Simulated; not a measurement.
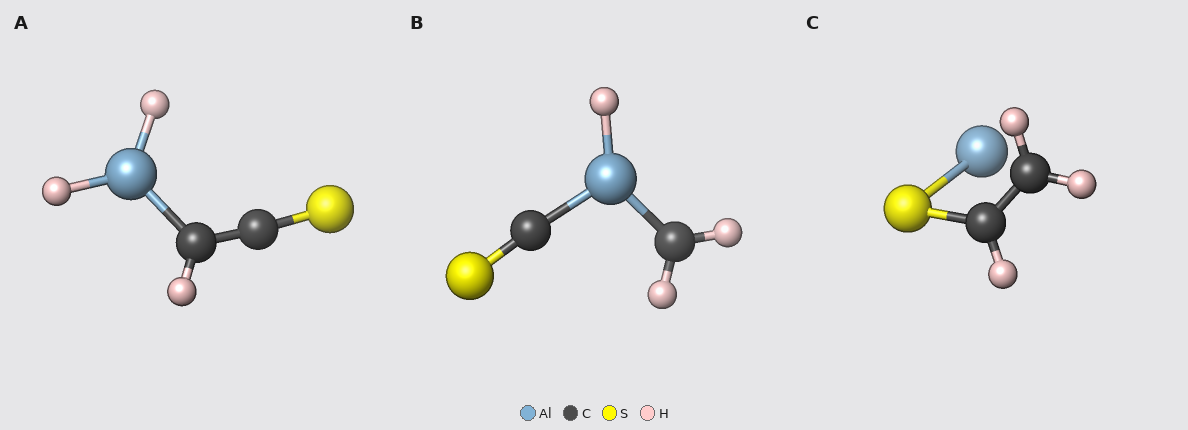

3 stationary structures of one formula. Geometries: PBE-D4/def2-SVP. Electronic energies: PBE-D4/def2-SVP, without zero-point energy. No frequency run is at hand to confirm each as a minimum. Each is one conformer, not always the lowest.

Which is lowest in energy, and by how much?

Answer. C is lowest (C1); A lies 26.7 kcal/mol above it (Cs), B lies 70.2 kcal/mol above it (Cs).

Time and hardware: 3 timed runs behind this (inputs of 7 atoms) needed 10 to 37 s of wall time each, on 2 threads of Arm Neoverse V2. The hosts were shared, so the times are rough. The program was a development build.
